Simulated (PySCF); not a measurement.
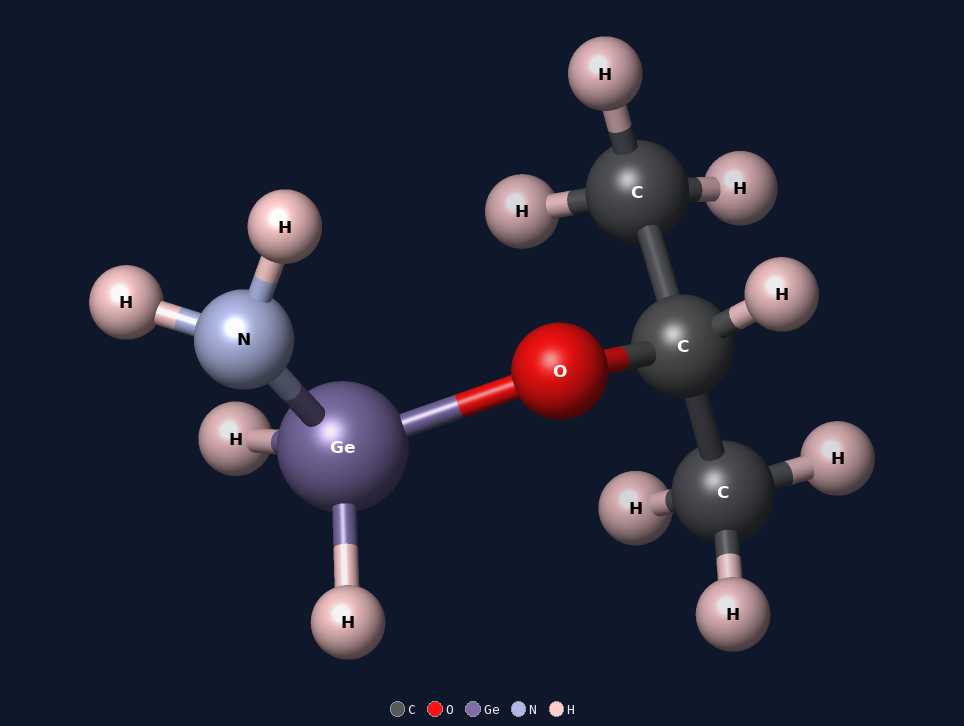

Geometry: a frame of a GFN2-xTB molecular-dynamics simulation, not a minimum. Properties computed with PBE0/pcSseg-1, gas phase (PySCF 2.14.0).

What is the HOMO–LUMO gap?

Answer. 7.51 eV.

What is the dipole moment?

Answer. 2.34 D.

What is the HOMO energy (Kohn–Sham orbital)?

Answer. −7.14 eV.

Run time: the PBE0/pcSseg-1 NMR shielding run behind this (17 atoms in its input) took 65 s of wall time on one thread (processor not recorded).
